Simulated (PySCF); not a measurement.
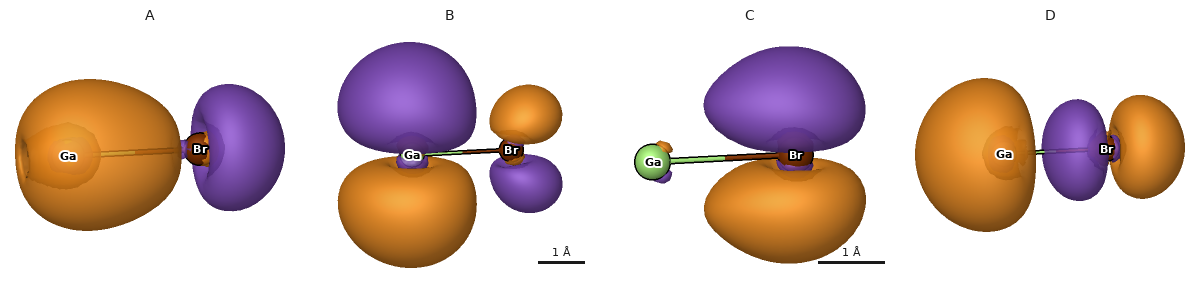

The picture shows: GaBr (charge +1, doublet). Four frontier β-spin orbitals, each drawn at the value that holds 80 % of its norm (orange and purple are the two phases), in no order; of a degenerate pair one member is drawn.

These are results of PBE0/def2-TZVPPD, non-relativistic Hamiltonian with scalar-relativistic core potentials where named, at a bond length of 2.260 Å (PySCF), not measurements.

### Name the orbitals and rank them from lowest to highest energy.

Orbital A: σ, occupied in this spin, −17.74 eV; shared between the atoms (Ga 50 %, Br 50 %).
Orbital C: π, occupied in this spin, −14.83 eV; mainly on Br (95 %).
Orbital D: σ, empty in this spin, −11.62 eV; shared between the atoms (Ga 65 %, Br 35 %).
Orbital B: π, empty in this spin, −7.47 eV; mainly on Ga (95 %).
